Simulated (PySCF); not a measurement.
# C7H12N2: magnetic properties

What do calculations give for the magnetic properties of C7H12N2 (`C=CCN1C[C@@H](C)C=N1`)?

Computed with PySCF 2.14.0 and routines of our own; the level stands in each step. Atoms count from 0.

### Step 1. The system as given

21 atoms, charge 0, multiplicity 1; geometry from: GFN2-xTB.

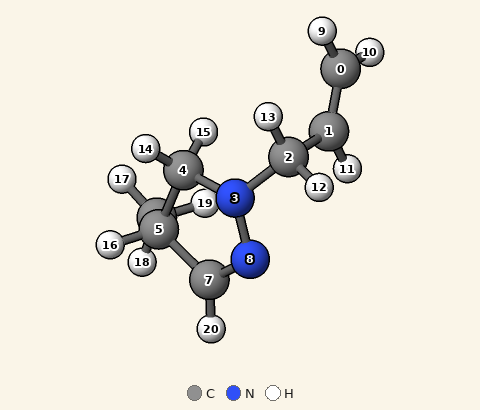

The starting geometry (carbon grey, nitrogen blue, hydrogen white).

### Step 2. Magnetic properties: GIAO KT3/pcSseg-1

The job: settings as JSON, then the geometry in Å.

```
{"job": {"kind": "mag", "xc": "KT3", "basis": "pcSseg-1", "isotopologues": 0}, "charge": 0, "multiplicity": 1}
C      3.049987     0.772618    -0.057936
C      2.118143     0.068633    -0.671309
C      1.583552    -1.247512    -0.180743
N      0.148917    -1.246721    -0.019929
C     -0.468655    -0.332806     0.949971
C     -1.868754    -0.075080     0.363984
C     -2.229326     1.402463     0.242909
C     -1.715047    -0.750851    -0.981433
N     -0.593228    -1.325255    -1.142532
H      3.513890     0.425358     0.851563
H      3.403855     1.714455    -0.442489
H      1.656185     0.427476    -1.582178
H      1.809671    -2.027911    -0.913600
H      2.035779    -1.513973     0.778840
H     -0.494738    -0.814436     1.929884
H      0.111778     0.595203     1.027219
H     -2.640180    -0.585466     0.951146
H     -2.272843     1.865694     1.226640
H     -3.199453     1.515912    -0.235872
H     -1.485204     1.925347    -0.355097
H     -2.473251    -0.776206    -1.739512
```

Level: GIAO KT3/pcSseg-1 magnetisability, rotational g tensor and spin-rotation constants, non-relativistic, gas phase.

On the command line:

```sh
OMP_NUM_THREADS=1 python excited_run.py task.json out
```

One launch serves the whole session: the jobs run in the order shown.

Log:

```text
coarse grid: 17168 points
cycle   1  E = -389.3998818042  dE =  1.010e+00  |g| = 5.467e-01  |ddm| = 4.142e+00
cycle   2  E = -389.3458903637  dE =  5.399e-02  |g| = 7.086e-01  |ddm| = 1.370e+00
cycle   3  E = -389.4863390202  dE = -1.404e-01  |g| = 8.446e-02  |ddm| = 7.898e-01
cycle   4  E = -389.4873041272  dE = -9.651e-04  |g| = 5.272e-02  |ddm| = 1.401e-01
cycle   5  E = -389.4878742409  dE = -5.701e-04  |g| = 2.125e-02  |ddm| = 6.734e-02
cycle   6  E = -389.4879754220  dE = -1.012e-04  |g| = 7.159e-03  |ddm| = 2.282e-02
cycle   7  E = -389.4879861453  dE = -1.072e-05  |g| = 2.056e-03  |ddm| = 6.728e-03
cycle   8  E = -389.4879870585  dE = -9.132e-07  |g| = 4.920e-04  |ddm| = 2.323e-03
final grid: 164904 points
cycle   9  E = -389.4663523912  dE = -3.007e-04  |g| = 5.946e-03  |ddm| = 6.543e-02
cycle  10  E = -389.4663337049  dE =  1.869e-05  |g| = 1.041e-02  |ddm| = 1.484e-02
cycle  11  E = -389.4663560492  dE = -2.234e-05  |g| = 3.654e-03  |ddm| = 1.298e-02
cycle  12  E = -389.4663592969  dE = -3.248e-06  |g| = 9.946e-04  |ddm| = 4.122e-03
cycle  13  E = -389.4663595206  dE = -2.237e-07  |g| = 2.802e-04  |ddm| = 1.084e-03
cycle  14  E = -389.4663595365  dE = -1.591e-08  |g| = 1.024e-04  |ddm| = 3.268e-04
cycle  15  E = -389.4663595386  dE = -2.144e-09  |g| = 2.473e-05  |ddm| = 1.004e-04
cycle  16  E = -389.4663595388  dE = -1.521e-10  |g| = 7.411e-06  |ddm| = 2.982e-05
converged SCF energy = -389.4663595388

Magnetisability tensor (1e-30 J/T^2)
    -1289.47       -4.19       91.60
       -4.19    -1366.86       -8.37
       91.60       -8.37    -1239.95
isotropic -1298.76   principal values   -1367.67  -1359.22  -1169.39
isotropic susceptibility -78.213 1e-6 cm^3/mol

Inertial axes            a          b          c
rot. const./GHz      2.8783     1.1068     0.9484
chi total           -78.144    -81.352    -75.144
chi diamagnetic    -554.994  -1233.596  -1415.277
chi paramagnetic    476.849   1152.244   1340.133
quadrupole/D A        5.067     -5.883      0.816
g nuclear            0.6150     0.5927     0.5871
g electronic        -0.6448    -0.5991    -0.5971
g total             -0.0298    -0.0065    -0.0100

Spin-rotation constants (kHz, H = +C I.J)
atom  isotope        aa         bb         cc
  3    14N        0.310      0.106      0.077
  8    14N        0.666      0.152      0.177
  9     1H       -0.214     -0.119      0.053
 10     1H       -0.261     -0.018     -0.016
 11     1H       -0.211     -0.122      0.068
 12     1H       -0.227      0.035     -0.081
 13     1H       -0.245     -0.116      0.030
 14     1H       -0.285     -0.121      0.052
 15     1H       -0.191      0.004     -0.096
 16     1H       -0.066     -0.105     -0.037
 17     1H       -0.317     -0.037     -0.048
 18     1H       -0.013     -0.119     -0.076
 19     1H       -0.150     -0.108     -0.050
 20     1H       -0.034     -0.098     -0.013
  0    13C*       0.583      0.287      0.379
  1    13C*       0.671      0.315      0.417
  2    13C*       0.544      0.241      0.205
  4    13C*       0.545      0.208      0.216
  5    13C*       0.547      0.208      0.181
  6    13C*       0.427      0.159      0.153
  7    13C*       0.854      0.335      0.326
* in the singly substituted isotopologue
```

Run time: 1.9 min. Hardware: 1 thread of Intel Xeon Platinum 8259CL at 2.50GHz, shared host; peak memory 0.81 GiB.

Key values:

| quantity | value |
| --- | --- |
| magnetisability | -1299·10⁻³⁰ J/T² |
| molar susceptibility | -78.2·10⁻⁶ cm³/mol |
| rotational g (a, b, c) | -0.0298, -0.0065, -0.0100 |

The fields below are evaluated on a grid from the run's orbitals.

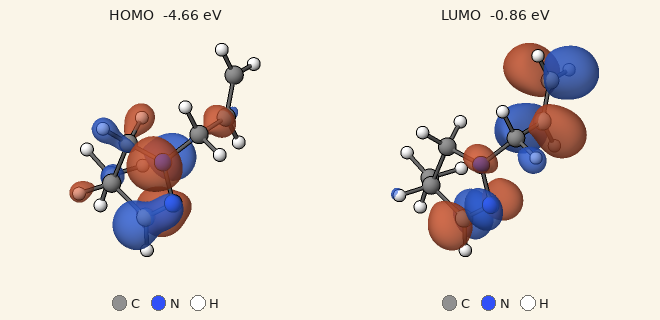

KT3/pcSseg-1 orbitals near the gap, drawn at the value that encloses 70 % of each; the two colours are the two signs.

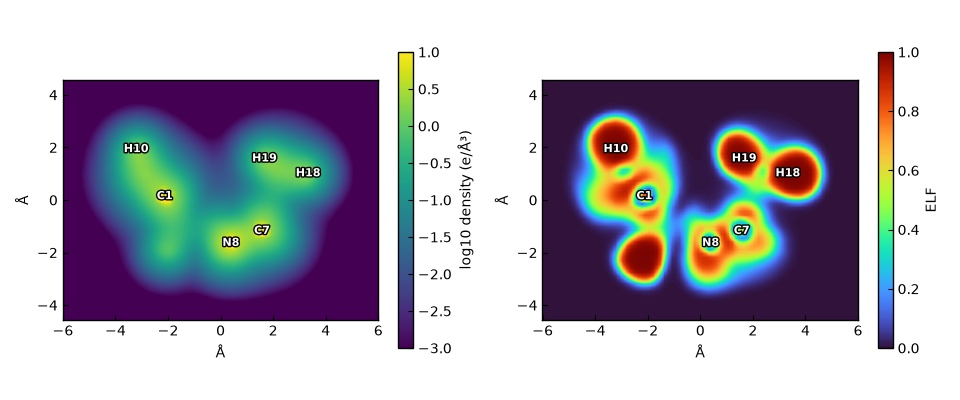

Density (left) and ELF (right) in a plane through or near 6 of the atoms.

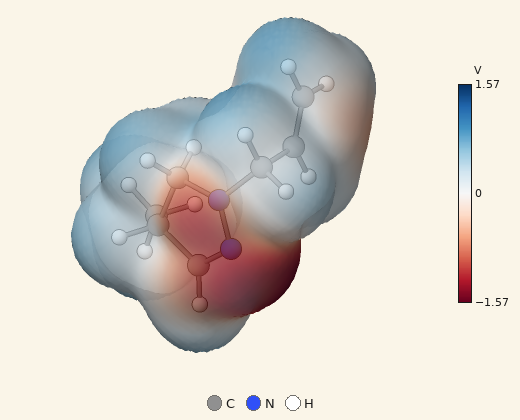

Electrostatic potential on the surface of density 0.002 e/bohr³; red is low, blue high. It runs from -1.57 V near N8 to 0.73 V near H20.

### Step 3. Magnetic properties: GIAO LDA/cc-pVDZ

The job, as its differences from that of step 2:

```diff
@@ -1,2 +1,2 @@
-{"job": {"kind": "mag", "xc": "KT3", "basis": "pcSseg-1", "isotopologues": 0}, "charge": 0, "multiplicity": 1}
+{"job": {"kind": "mag", "xc": "LDA", "basis": "cc-pVDZ"}, "charge": 0, "multiplicity": 1}
 C      3.049987     0.772618    -0.057936
```

Method: GIAO LDA/cc-pVDZ magnetisability, rotational g tensor and spin-rotation constants, non-relativistic, gas phase.

Log:

```text
coarse grid: 17168 points
cycle   1  E = -379.8392966178  dE =  1.049e+00  |g| = 6.170e-01  |ddm| = 8.869e+00
cycle   2  E = -379.7301500718  dE =  1.091e-01  |g| = 8.924e-01  |ddm| = 2.941e+00
cycle   3  E = -379.9401311357  dE = -2.100e-01  |g| = 2.032e-01  |ddm| = 1.683e+00
cycle   4  E = -379.9486855992  dE = -8.554e-03  |g| = 8.978e-02  |ddm| = 3.968e-01
cycle   5  E = -379.9506015021  dE = -1.916e-03  |g| = 2.031e-02  |ddm| = 1.449e-01
cycle   6  E = -379.9506910772  dE = -8.958e-05  |g| = 7.630e-03  |ddm| = 3.960e-02
cycle   7  E = -379.9507030297  dE = -1.195e-05  |g| = 3.344e-03  |ddm| = 1.349e-02
cycle   8  E = -379.9507060065  dE = -2.977e-06  |g| = 7.332e-04  |ddm| = 5.336e-03
final grid: 164904 points
cycle   9  E = -379.9750683742  dE = -4.145e-05  |g| = 5.495e-03  |ddm| = 6.535e-02
cycle  10  E = -379.9750594689  dE =  8.905e-06  |g| = 7.951e-03  |ddm| = 2.426e-02
cycle  11  E = -379.9750760672  dE = -1.660e-05  |g| = 1.269e-03  |ddm| = 1.463e-02
cycle  12  E = -379.9750764703  dE = -4.032e-07  |g| = 3.606e-04  |ddm| = 2.107e-03
cycle  13  E = -379.9750765024  dE = -3.203e-08  |g| = 1.101e-04  |ddm| = 6.291e-04
cycle  14  E = -379.9750765051  dE = -2.745e-09  |g| = 4.304e-05  |ddm| = 2.096e-04
cycle  15  E = -379.9750765055  dE = -3.528e-10  |g| = 1.943e-05  |ddm| = 7.912e-05
converged SCF energy = -379.9750765055

Magnetisability tensor (1e-30 J/T^2)
    -1302.21        8.46      100.84
        8.46    -1377.08      -17.52
      100.84      -17.52    -1255.04
isotropic -1311.44   principal values   -1397.47  -1362.15  -1174.71
isotropic susceptibility -78.977 1e-6 cm^3/mol

Inertial axes            a          b          c
rot. const./GHz      2.8783     1.1068     0.9484
chi total           -79.027    -82.294    -75.610
chi diamagnetic    -554.538  -1233.550  -1414.914
chi paramagnetic    475.510   1151.256   1339.305
quadrupole/D A        4.782     -5.472      0.690
g nuclear            0.6150     0.5927     0.5871
g electronic        -0.6430    -0.5986    -0.5967
g total             -0.0280    -0.0059    -0.0097

Spin-rotation constants (kHz, H = +C I.J)
atom  isotope        aa         bb         cc
  3    14N        0.291      0.101      0.072
  8    14N        0.657      0.143      0.170
  9     1H       -0.214     -0.120      0.057
 10     1H       -0.265     -0.015     -0.016
 11     1H       -0.211     -0.123      0.071
 12     1H       -0.230      0.035     -0.083
 13     1H       -0.249     -0.117      0.031
 14     1H       -0.291     -0.123      0.053
 15     1H       -0.195      0.004     -0.096
 16     1H       -0.064     -0.105     -0.037
 17     1H       -0.323     -0.039     -0.050
 18     1H       -0.019     -0.122     -0.078
 19     1H       -0.156     -0.110     -0.051
 20     1H       -0.028     -0.102     -0.015
  0    13C*       0.554      0.279      0.371
  1    13C*       0.638      0.308      0.404
  2    13C*       0.496      0.224      0.190
  4    13C*       0.486      0.188      0.204
  5    13C*       0.495      0.189      0.165
  6    13C*       0.367      0.139      0.136
  7    13C*       0.839      0.318      0.307
* in the singly substituted isotopologue
```

It took 60 s on 1 thread of Intel Xeon Platinum 8259CL at 2.50GHz, shared host; peak memory 0.77 GiB.

In short:

| quantity | value |
| --- | --- |
| magnetisability | -1311·10⁻³⁰ J/T² |
| molar susceptibility | -79.0·10⁻⁶ cm³/mol |
| rotational g (a, b, c) | -0.0280, -0.0059, -0.0097 |

### Step 4. Magnetic properties: common gauge origin revPBE/3-21G

The job, as its differences from that of step 3:

```diff
@@ -1,2 +1,2 @@
-{"job": {"kind": "mag", "xc": "LDA", "basis": "cc-pVDZ"}, "charge": 0, "multiplicity": 1}
+{"job": {"kind": "mag", "xc": "revPBE", "basis": "3-21G", "gauge": [0, 0, 50], "scf": {"max_cycle": 87}}, "charge": 0, "multiplicity": 1}
 C      3.049987     0.772618    -0.057936
```

Method: common gauge origin revPBE/3-21G magnetisability, rotational g tensor and spin-rotation constants, non-relativistic, gas phase.

Log:

```text
final grid: 164904 points
cycle   1  E = -381.1187309105  dE =  8.431e-01  |g| = 4.431e-01  |ddm| = 4.594e+00
cycle   2  E = -381.0897931268  dE =  2.894e-02  |g| = 5.666e-01  |ddm| = 1.352e+00
cycle   3  E = -381.1684123107  dE = -7.862e-02  |g| = 1.612e-01  |ddm| = 7.740e-01
cycle   4  E = -381.1743938974  dE = -5.982e-03  |g| = 6.213e-02  |ddm| = 2.685e-01
cycle   5  E = -381.1753329442  dE = -9.390e-04  |g| = 1.644e-02  |ddm| = 7.872e-02
cycle   6  E = -381.1753939111  dE = -6.097e-05  |g| = 4.583e-03  |ddm| = 1.965e-02
cycle   7  E = -381.1753979898  dE = -4.079e-06  |g| = 1.839e-03  |ddm| = 7.015e-03
cycle   8  E = -381.1753988016  dE = -8.118e-07  |g| = 3.835e-04  |ddm| = 2.479e-03
cycle   9  E = -381.1753988339  dE = -3.230e-08  |g| = 2.028e-04  |ddm| = 5.745e-04
cycle  10  E = -381.1753988451  dE = -1.120e-08  |g| = 2.699e-05  |ddm| = 2.591e-04
cycle  11  E = -381.1753988453  dE = -2.216e-10  |g| = 9.104e-06  |ddm| = 5.466e-05
converged SCF energy = -381.1753988453

Magnetisability tensor (1e-30 J/T^2)
 -6424371.93  -125251.57    -3272.55
  -125251.57 -5884940.08   -28407.05
    -3272.55   -28407.05   -12254.52
isotropic -4107188.84   principal values -6452049.12-5857401.41 -12116.01
isotropic susceptibility -247340.697 1e-6 cm^3/mol

Inertial axes            a          b          c
rot. const./GHz      2.8783     1.1068     0.9484
chi total       -385378.960-305828.241 -50814.891
chi diamagnetic    -554.204  -1232.822  -1414.413
chi paramagnetic-384824.756-304595.419 -49400.478
quadrupole/D A        5.100     -5.824      0.724
g nuclear            0.6150     0.5927     0.5871
g electronic       520.3664   158.3748    22.0109
g total            520.9814   158.9675    22.5979

Spin-rotation constants (kHz, H = +C I.J)
atom  isotope        aa         bb         cc
  3    14N       -1.900     -0.835      0.313
  8    14N        7.561      1.194      0.811
  9     1H      -46.198    -16.447     -1.437
 10     1H       14.406     11.771     -4.891
 11     1H       52.281     21.807     -0.154
 12     1H       33.793      3.901      8.039
 13     1H      -52.151    -19.412      1.508
 14     1H      -69.014    -23.626     -0.925
 15     1H      -32.221     -2.224     -6.903
 16     1H      -36.210    -13.861      0.628
 17     1H      -45.828     -9.726     -6.025
 18     1H       19.617      9.488     -1.379
 19     1H       22.482     14.187     -4.103
 20     1H       54.422     15.365      2.104
  0    13C*      -1.846      0.088     -0.369
  1    13C*       3.884      2.151      0.370
  2    13C*      -1.389     -0.824      0.834
  4    13C*     -10.766     -2.350     -0.651
  5    13C*      -4.912     -0.643     -0.262
  6    13C*      -0.910      0.686     -0.642
  7    13C*       8.106      2.106      0.587
* in the singly substituted isotopologue
```

Run time: 20 s. Hardware: 1 thread of Intel Xeon Platinum 8259CL at 2.50GHz, shared host; peak memory 0.46 GiB.

It converged, yet the result is unsound: a common gauge origin replaces GIAOs, so the magnetic properties depend on where the origin lies.

### Step 5. Magnetic properties side by side

| level | ξ (10⁻³⁰ J/T²) | g(a) | g(b) | gap (eV) | functions | time |
| --- | --- | --- | --- | --- | --- | --- |
| GIAO KT3/pcSseg-1 | -1299 | -0.0298 | -0.0065 | 3.79 | 213 | 1.9 min |
| GIAO LDA/cc-pVDZ | -1311 | -0.0280 | -0.0059 | 3.57 | 186 | 60 s |

### Step 6. What came out

```
                                          quantity                               value
       magnetisability (step 2, GIAO KT3/pcSseg-1)                    -1299·10⁻³⁰ J/T²
  molar susceptibility (step 2, GIAO KT3/pcSseg-1)                  -78.2·10⁻⁶ cm³/mol
rotational g (a, b, c) (step 2, GIAO KT3/pcSseg-1)           -0.0298, -0.0065, -0.0100
             surface potential, least and greatest                  -1.57 V and 0.73 V
                   magnetisability over the levels           -1311 to -1299·10⁻³⁰ J/T²
                                              runs  0 failed, 1 ended on unsound input
```

What this shows: By nearest atom (KT3/pcSseg-1), the HOMO sits on N3 44 %; C7 22 % and the LUMO on C0, C1 about 21 % each; N8 11 %. The magnetisability spreads by 1.0 % over 2 levels, from GIAO LDA/cc-pVDZ (60 s) to GIAO KT3/pcSseg-1 (1.9 min); the runs took 60 s to 1.9 min. Two levels can agree by chance, so this spread shows no convergence. Vibrational averaging and real surroundings are missing from these values.
